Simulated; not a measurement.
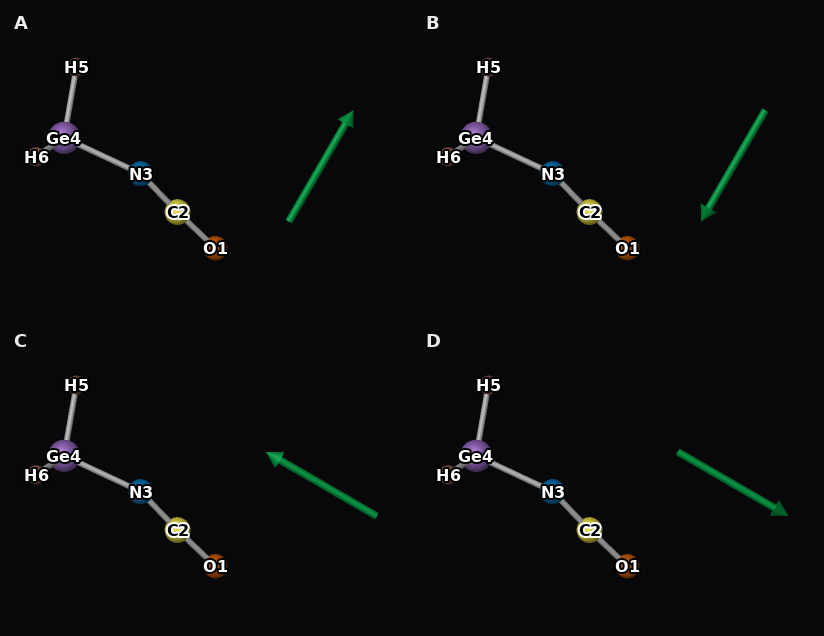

The same molecule four times, each with an arrow. Charge 0, doublet. The computed structure is the end point of a PBE-D4/def2-SVP optimisation. No frequency run is at hand to confirm it as a minimum. Method: UKS PBE-D4/def2-SVP.

### Which arrow points along the dipole moment, from the negative to the positive end?

C. The dipole moment is 2.36 D; it points from the side of O1 to the side of H5, H6 (the outermost atoms at the two ends).

Timing: the run behind this (6 atoms in its input) took 20 s of wall time on 4 threads of Arm Neoverse V1. The host was shared, and the program was a development build.
